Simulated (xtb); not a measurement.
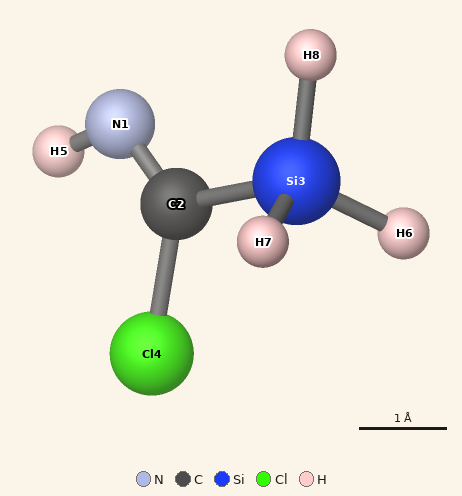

The starting structure (ball-and-stick view, seen at a tilt; atoms are numbered from 1 in the order of the input). Bond lengths as drawn: C–Cl 1.79 Å, C–N 1.25 Å, C–Si 1.89 Å, H–N 1.02 Å and H–Si 1.48 Å.

**CH4ClNSi: geometry relaxation (part 1 of 5)**

- system: CH4ClNSi, SMILES N=C([SiH3])Cl
- method: GFN1-xTB (xtb 6.7.1)

The geometry comes from this level: PBE0-D4/def2-TZVP.

**Input file (mol.xyz)**
```
8

N     -0.13400000     1.45470000    -0.96190000
C     -0.41850000     0.33540000    -0.49000000
Si     0.65340000    -0.59830000     0.76030000
Cl    -1.89910000    -0.56060000    -0.93130000
H     -0.82060000     1.81750000    -1.62390000
H      1.02260000    -1.90050000     0.15570000
H     -0.16350000    -0.82260000     1.97690000
H      1.85190000     0.21730000     1.05840000
```

**File xtb.inp**
```
$chrg 0
$spin 0
$end
```

Run on 1 thread of AMD EPYC (Zen 3), 64 GiB of memory available, shared host.

Command:
```bash
xtb mol.xyz --input xtb.inp --gfn 1 --ohess vtight > mol.out 2> xtb.err
```

**Output**
```
* xtb version 6.7.1
   ID    Z sym.   atoms
    1    7 N      1
    2    6 C      2
    3   14 Si     3
    4   17 Cl     4
    5    1 H      5-8

           -------------------------------------------------
          |                Calculation Setup                |
           -------------------------------------------------

          program call               : xtb mol.xyz --input xtb.inp --gfn 1 --ohess vtight
          coordinate file            : mol.xyz
          omp threads                :                     1

           -------------------------------------------------
          |                 G F N 1 - x T B                 |
           -------------------------------------------------

      * Hamiltonian:
        H0-scaling (s, p, d)           1.850000    2.250000    2.000000
        zeta-weighting                 0.000000
      * Dispersion:
        s8                             2.400000
        a1                             0.630000
        a2                             5.000000
        s9                             0.000000
      * Repulsion:
        kExp                           1.500000
        rExp                           1.000000
      * Coulomb:
        alpha                          2.000000
        third order                    atomic
        anisotropic                    false
      * Halogen bond correction:
        rad-scale                      1.300000
        damping                        0.440000

          ...................................................
          :                      SETUP                      :
          :.................................................:
          :  # basis functions                  36          :
          :  # atomic orbitals                  34          :
          :  # shells                           18          :
          :  # electrons                        24          :
          :  # halogen bonds                     1          :
          :  max. iterations                   250          :
          :  Hamiltonian                  GFN1-xTB          :
          :  restarted?                      false          :
          :  GBSA solvation                  false          :
          :  PC potential                    false          :
          :  electronic temp.          300.0000000     K    :
          :  accuracy                    1.0000000          :
          :  -> integral cutoff          0.2500000E+02      :
          :  -> integral neglect         0.1000000E-07      :
          :  -> SCF convergence          0.1000000E-05 Eh   :
          :  -> wf. convergence          0.2000000E-04 e    :
          :  Broyden damping             0.4000000          :
          :  net charge                          0          :
          :  unpaired electrons                  0          :
          ...................................................

 iter      E             dE          RMSdq      gap      omega  full diag
   1    -13.6224935 -0.136225E+02  0.604E+00    3.87       0.0  T
   2    -13.6523663 -0.298728E-01  0.365E+00    3.67       1.0  T
   3    -13.6520051  0.361220E-03  0.871E-01    3.67       1.0  T
   4    -13.6543344 -0.232935E-02  0.235E-01    3.66       1.0  T
   5    -13.6544899 -0.155405E-03  0.673E-02    3.67       1.0  T
   6    -13.6545083 -0.184086E-04  0.155E-02    3.67       2.3  T
   7    -13.6545089 -0.650758E-06  0.335E-03    3.67      10.5  T
   8    -13.6545089 -0.101497E-07  0.774E-04    3.67      45.7  T
   9    -13.6545089 -0.282631E-08  0.585E-05    3.67     604.6  T
  10    -13.6545089 -0.772182E-11  0.122E-05    3.67    2891.1  T

   *** convergence criteria satisfied after 10 iterations ***

         #    Occupation            Energy/Eh            Energy/eV
      -------------------------------------------------------------
         1        2.0000           -0.9143808             -24.8816
       ...           ...                  ...                  ...
         6        2.0000           -0.5242397             -14.2653
         7        2.0000           -0.5112709             -13.9124
         8        2.0000           -0.4824289             -13.1276
         9        2.0000           -0.4813646             -13.0986
        10        2.0000           -0.4615390             -12.5591
        11        2.0000           -0.4600453             -12.5185
        12        2.0000           -0.4359092             -11.8617 (HOMO)
        13                         -0.3010605              -8.1923 (LUMO)
        14                         -0.2177138              -5.9243
        15                         -0.1937910              -5.2733
        16                         -0.1860324              -5.0622
        17                         -0.1798717              -4.8946
       ...                                ...                  ...
        34                          1.2699174              34.5562
      -------------------------------------------------------------
                  HL-Gap            0.1348487 Eh            3.6694 eV
             Fermi-level           -0.3684849 Eh          -10.0270 eV

 SCC (total)                   0 d,  0 h,  0 min,  0.015 sec
 SCC setup                      ...        0 min,  0.000 sec (  0.739%)
 Dispersion                     ...        0 min,  0.000 sec (  0.277%)
 classical contributions        ...        0 min,  0.000 sec (  0.162%)
 integral evaluation            ...        0 min,  0.003 sec ( 20.403%)
 iterations                     ...        0 min,  0.006 sec ( 41.365%)
 molecular gradient             ...        0 min,  0.005 sec ( 35.664%)
 printout                       ...        0 min,  0.000 sec (  1.249%)

         :::::::::::::::::::::::::::::::::::::::::::::::::::::
         ::                     SUMMARY                     ::
         :::::::::::::::::::::::::::::::::::::::::::::::::::::
         :: total energy             -13.552627473332 Eh    ::
         :: gradient norm              0.030187749298 Eh/a0 ::
         :: HOMO-LUMO gap              3.669419374431 eV    ::
         ::.................................................::
         :: SCC energy               -13.654508925596 Eh    ::
         :: -> electrostatic           0.018148103623 Eh    ::
         :: repulsion energy           0.104682097781 Eh    ::
         :: dispersion energy         -0.002800645518 Eh    ::
         :: halogen bond corr.         0.000000000000 Eh    ::
         :: add. restraining           0.000000000000 Eh    ::
         :: total charge              -0.000000000000 e     ::
         :::::::::::::::::::::::::::::::::::::::::::::::::::::

      -----------------------------------------------------------
     |                   =====================                   |
     |                        A N C O P T                        |
     |                   =====================                   |
     |               Approximate Normal Coordinate               |
     |                Rational Function Optimizer                |
      -----------------------------------------------------------
      -----------------------------------------------------------
     |                   =====================                   |
     |                        A N C O P T                        |
     |                   =====================                   |
     |               Approximate Normal Coordinate               |
     |                Rational Function Optimizer                |
      -----------------------------------------------------------

          ...................................................
          :                      SETUP                      :
          :.................................................:
          :   optimization level         verytight          :
          :   max. optcycles                   200          :
          :   ANC micro-cycles                  20          :
          :   degrees of freedom                18          :
          :.................................................:
          :   RF solver                   davidson          :
          :   write xtbopt.log                true          :
          :   linear?                        false          :
          :   energy convergence         0.1000000E-06 Eh   :
          :   grad. convergence          0.2000000E-03 Eh/α :
          :   maxmium RF displ.          1.0000000          :
          :   Hlow (freq-cutoff)         0.1000000E-01      :
          :   Hmax (freq-cutoff)         5.0000000          :
          :   S6 in model hess.         20.0000000          :
          ...................................................

generating ANC from exact Hessian ...
Using Lindh-Hessian (1995)
 Shifting diagonal of input Hessian by    6.9716458044912465E-003
 Lowest  eigenvalues of input Hessian
    0.000000    0.000000    0.000000    0.000000    0.000000    0.000000
    0.010000    0.013309    0.015859    0.023402    0.025569    0.026361
    0.034418    0.049824    0.072396    0.075056    0.172705    0.344483
 Highest eigenvalues
    0.533327    0.555880    0.578756    0.925795    1.238439    1.990770

........................................................................
.............................. CYCLE    1 ..............................
........................................................................

 iter      E             dE          RMSdq      gap      omega  full diag
   1    -13.6545089 -0.136545E+02  0.469E-06    3.67       0.0  T
   2    -13.6545089 -0.550671E-13  0.204E-06    3.67   17290.6  T
   3    -13.6545089  0.888178E-14  0.127E-06    3.67   27920.6  T
     SCC iter.                  ...        0 min,  0.001 sec
     gradient                   ...        0 min,  0.006 sec
 * total energy  :   -13.5526275 Eh     change       -0.5897505E-12 Eh
   gradient norm :     0.0301878 Eh/α   predicted     0.0000000E+00 (-100.00%)
   displ. norm   :     0.1298493 α      lambda       -0.2307623E-02
   maximum displ.:     0.0705128 α      in ANC's #4, #12, #8, ...

........................................................................
.............................. CYCLE    2 ..............................
........................................................................

 iter      E             dE          RMSdq      gap      omega  full diag
   1    -13.6586435 -0.136586E+02  0.967E-02    3.62       0.0  T
   2    -13.6586550 -0.115028E-04  0.485E-02    3.62       1.0  T
   3    -13.6586562 -0.119037E-05  0.224E-02    3.62       1.6  T
   4    -13.6586574 -0.120429E-05  0.309E-03    3.62      11.4  T
   5    -13.6586574 -0.669902E-08  0.143E-03    3.62      24.7  T
   6    -13.6586574 -0.292003E-09  0.250E-04    3.62     141.6  T
   7    -13.6586574 -0.583356E-10  0.426E-05    3.62     830.2  T
   8    -13.6586574 -0.537170E-11  0.304E-06    3.62   11618.0  T
     SCC iter.                  ...        0 min,  0.002 sec
     gradient                   ...        0 min,  0.005 sec
 * total energy  :   -13.5541643 Eh     change       -0.1536803E-02 Eh
   gradient norm :     0.0108201 Eh/α   predicted    -0.1173268E-02 ( -23.66%)
   displ. norm   :     0.1337853 α      lambda       -0.7510156E-03
   maximum displ.:     0.0894114 α      in ANC's #3, #8, #12, ...

........................................................................
.............................. CYCLE    3 ..............................
........................................................................

 iter      E             dE          RMSdq      gap      omega  full diag
   1    -13.6618665 -0.136619E+02  0.688E-02    3.59       0.0  T
   2    -13.6618792 -0.127113E-04  0.308E-02    3.59       1.1  T
   3    -13.6618803 -0.109537E-05  0.156E-02    3.59       2.3  T
   4    -13.6618807 -0.375863E-06  0.391E-03    3.59       9.1  T
   5    -13.6618807 -0.168370E-07  0.121E-03    3.59      29.2  T
   6    -13.6618807 -0.405471E-09  0.378E-04    3.59      93.5  T
   7    -13.6618807 -0.548894E-10  0.349E-05    3.59    1012.8  T
   8    -13.6618807 -0.317435E-11  0.249E-06    3.59   14189.8  T
     SCC iter.                  ...        0 min,  0.002 sec
     gradient                   ...        0 min,  0.006 sec
 * total energy  :   -13.5546242 Eh     change       -0.4599689E-03 Eh
   gradient norm :     0.0101007 Eh/α   predicted    -0.3822270E-03 ( -16.90%)
   displ. norm   :     0.1835076 α      lambda       -0.4623018E-03
   maximum displ.:     0.1442669 α      in ANC's #3, #8, #6, ...

........................................................................
.............................. CYCLE    4 ..............................
........................................................................

 iter      E             dE          RMSdq      gap      omega  full diag
   1    -13.6633067 -0.136633E+02  0.633E-02    3.55       0.0  T
   2    -13.6633244 -0.176619E-04  0.227E-02    3.56       1.6  T
   3    -13.6633250 -0.630183E-06  0.999E-03    3.56       3.5  T
   4    -13.6633251 -0.145070E-06  0.407E-03    3.56       8.7  T
   5    -13.6633252 -0.159052E-07  0.127E-03    3.56      27.9  T
   6    -13.6633252 -0.261904E-08  0.327E-04    3.56     108.1  T
   7    -13.6633252 -0.170504E-09  0.111E-04    3.56     318.9  T
   8    -13.6633252 -0.459011E-11  0.302E-06    3.56   11708.8  T
     SCC iter.                  ...        0 min,  0.002 sec
     gradient                   ...        0 min,  0.006 sec
 * total energy  :   -13.5550881 Eh     change       -0.4638323E-03 Eh
   gradient norm :     0.0170138 Eh/α   predicted    -0.2389358E-03 ( -48.49%)
   displ. norm   :     0.9815058 α      lambda       -0.2570703E-02
   maximum displ.:     0.7486867 α      in ANC's #3, #8, #6, ...

........................................................................
.............................. CYCLE    5 ..............................
........................................................................

 iter      E             dE          RMSdq      gap      omega  full diag
   1    -13.6543094 -0.136543E+02  0.566E-01    3.26       0.0  T
   2    -13.6558095 -0.150005E-02  0.214E-01    3.33       1.0  T
   3    -13.6558512 -0.417187E-04  0.990E-02    3.32       1.0  T
   4    -13.6558691 -0.178532E-04  0.512E-02    3.33       1.0  T
   5    -13.6558734 -0.428769E-05  0.123E-02    3.33       2.9  T
   6    -13.6558734 -0.829828E-07  0.289E-03    3.33      12.3  T
   7    -13.6558735 -0.148927E-07  0.169E-04    3.33     209.8  T
   8    -13.6558735 -0.501323E-10  0.219E-05    3.33    1616.7  T
     SCC iter.                  ...        0 min,  0.002 sec
     gradient                   ...        0 min,  0.006 sec
 * total energy  :   -13.5541579 Eh     change        0.9301445E-03 Eh
   gradient norm :     0.0915006 Eh/α   predicted    -0.2523613E-02 (-371.31%)
   displ. norm   :     0.5733580 α      lambda       -0.6191379E-02
   maximum displ.:     0.5322629 α      in ANC's #3, #6, #4, ...

........................................................................
.............................. CYCLE    6 ..............................
........................................................................

 iter      E             dE          RMSdq      gap      omega  full diag
   1    -13.6685369 -0.136685E+02  0.231E-01    3.41       0.0  T
   2    -13.6686591 -0.122217E-03  0.102E-01    3.38       1.0  T
   3    -13.6686703 -0.111747E-04  0.643E-02    3.38       1.0  T
   4    -13.6686756 -0.530908E-05  0.169E-02    3.38       2.1  T
   5    -13.6686757 -0.122496E-06  0.297E-03    3.38      11.9  T
   6    -13.6686758 -0.169154E-07  0.286E-04    3.38     123.7  T
   7    -13.6686758 -0.121769E-09  0.907E-05    3.38     389.7  T
   8    -13.6686758 -0.111022E-10  0.466E-06    3.38    7591.4  T
     SCC iter.                  ...        0 min,  0.002 sec
     gradient                   ...        0 min,  0.006 sec
 * total energy  :   -13.5547971 Eh     change       -0.6391414E-03 Eh
   gradient norm :     0.0455560 Eh/α   predicted    -0.4113445E-02 ( 543.59%)
   displ. norm   :     0.8520348 α      lambda       -0.7267141E-02
   maximum displ.:     0.6773023 α      in ANC's #8, #4, #6, ...

........................................................................
.............................. CYCLE    7 ..............................
........................................................................
```

Cost: the xtb run behind this (8 atoms in its input) took 0.89 s on one thread of AMD EPYC 7R13 (Zen 3). The machine was shared, so the time is rough.
